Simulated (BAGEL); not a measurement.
# LiF (SMILES [Li][F]) at HF/STO-3G (density fitting with qzvpp-jkfit)

What is the energy change on altering one bond length of LiF at HF/STO-3G (density fitting with qzvpp-jkfit)? 

The calculation is run with BAGEL 1.2.2.

1 further run of the same task is left out (set aside as unsound or not needed).

## Step 1: Starting point

The species is LiF (2 atoms), meant as a singlet with charge 0. As SMILES, `[Li][F]`. Geometry: relaxed at PBE0-D4/def2-TZVP.

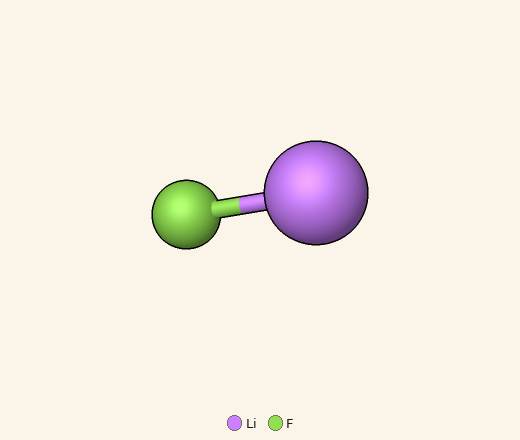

The structure, seen from a chosen angle (lithium purple, fluorine green).

## Step 2: A single-point energy at HF/STO-3G (density fitting with qzvpp-jkfit)

Input file calc.json:

```json
{ "bagel" : [

{
  "title" : "molecule",
  "basis" : "sto-3g",
  "df_basis" : "qzvpp-jkfit",
  "angstrom" : true,
  "geometry" : [
    { "atom" : "Li", "xyz" : [   -0.664430,    0.218370,   -0.344950 ] },
    { "atom" : "F", "xyz" : [    0.664430,   -0.218370,    0.344950 ] }
  ]
},
{ "title" : "hf" },
{ "title" : "print", "file" : "orbitals.molden", "orbitals" : true }

]}
```

Launch:

```sh
BAGEL_NUM_THREADS=1 BAGEL calc.json > calc.out
```

Standard output:

```text
* using 1 threads per process

  ===============================================================
  ===============================================================

  *** Geometry ***

  { "atom" : "Li", "xyz" : [     -1.255591,      0.412659,     -0.651861 ] },
  { "atom" : "F", "xyz" : [      1.255591,     -0.412659,      0.651861 ] },

  Number of auxiliary basis functions:      128

  Since a DF basis is specified, we compute 2- and 3-index integrals:
    o Being stored without compression. Storage requirement is 0.000 GB

  Number of basis functions:       10
  Number of electrons      :       12

    * METHOD: MOLECULE                             0.01

  *** RHF ***

  === Nuclear Repulsion ===
     9.1607699988

      * DIIS with orbital gradients will be used.

  === RHF iteration (sto-3g) ===
      0       -105.25840133          0.04738935           0.00
      1       -105.30171517          0.05422042           0.00
      2       -105.36297978          0.00141738           0.00
      3       -105.36308234          0.00036624           0.00
      4       -105.36309358          0.00009099           0.00
      5       -105.36309419          0.00002150           0.00
      6       -105.36309424          0.00000708           0.00
      7       -105.36309425          0.00000065           0.00
      8       -105.36309425          0.00000022           0.00
      9       -105.36309425          0.00000000           0.00
    * SCF iteration converged.

    * Permanent dipole moment:
           (    1.203628,    -0.395582,     0.624884) a.u.

    * METHOD: HF                                   0.02

    * METHOD: PRINT                                0.00

  ===============================================================
```

Wall time 0.2 s (1 thread of Arm Neoverse V2, shared host).

## Step 3: The distorted shape

Input file hf.json:

```json
{ "bagel" : [

{
  "title" : "molecule",
  "basis" : "sto-3g",
  "df_basis" : "qzvpp-jkfit",
  "angstrom" : true,
  "geometry" : [
    { "atom" : "Li", "xyz" : [   -0.863741,    0.283875,   -0.448426 ] },
    { "atom" : "F", "xyz" : [    0.664430,   -0.218370,    0.344950 ] }
  ]
},
{
  "title" : "hf"
},
{
  "title" : "print",
  "file" : "orbitals.molden",
  "orbitals" : true
}

]}
```

Launch:

```sh
BAGEL_NUM_THREADS=1 BAGEL hf.json > hf.out
```

Standard output:

```text
* using 1 threads per process

  ===============================================================
  ===============================================================

  *** Geometry ***

  { "atom" : "Li", "xyz" : [     -1.632234,      0.536446,     -0.847402 ] },
  { "atom" : "F", "xyz" : [      1.255591,     -0.412659,      0.651861 ] },

  Number of auxiliary basis functions:      128

  Since a DF basis is specified, we compute 2- and 3-index integrals:
    o Being stored without compression. Storage requirement is 0.000 GB

  Number of basis functions:       10
  Number of electrons      :       12

    * METHOD: MOLECULE                             0.01

  *** RHF ***

  === Nuclear Repulsion ===
     7.9659802109

      * DIIS with orbital gradients will be used.

  === RHF iteration (sto-3g) ===
      0       -105.21461224          0.04667262           0.00
      1       -105.19944226          0.08158073           0.00
      2       -105.32833332          0.00337394           0.00
      3       -105.32893630          0.00106286           0.00
      4       -105.32903390          0.00029926           0.00
      5       -105.32904470          0.00010614           0.00
      6       -105.32904638          0.00002768           0.00
      7       -105.32904641          0.00000106           0.00
      8       -105.32904642          0.00000030           0.00
      9       -105.32904642          0.00000002           0.00
     10       -105.32904642          0.00000000           0.00
    * SCF iteration converged.

    * Permanent dipole moment:
           (    1.472414,    -0.483920,     0.764429) a.u.

    * METHOD: HF                                   0.02

    * METHOD: PRINT                                0.00

  ===============================================================
```

It took 0.2 s on 1 thread of Arm Neoverse V2, shared host.

## Step 4: Summary of results

At HF/STO-3G (density fitting with qzvpp-jkfit):

| quantity | value |
| --- | --- |
| first shape: total energy | -105.36309 Eh |
| first shape: dipole moment | 3.59 D |
| first shape: HOMO energy | -9.22 eV |
| first shape: LUMO energy | 2.20 eV |
| first shape: HOMO–LUMO gap | 11.42 eV |
| distorted shape: total energy | -105.32905 Eh |
| distorted shape: dipole moment | 4.39 D |
| distorted shape: HOMO energy | -8.37 eV |
| distorted shape: LUMO energy | 1.98 eV |
| distorted shape: HOMO–LUMO gap | 10.35 eV |
| energy change with the Li1–F2 bond stretched from 1.560 to 1.794 Å | 0.926 eV |

**Reading.** With the Li1–F2 bond stretched from 1.560 to 1.794 Å the energy rises by 0.93 eV (89.4 kJ/mol). The first shape isn't relaxed at this level, so the change isn't measured from a minimum. The minimal basis adds a large error of its own.
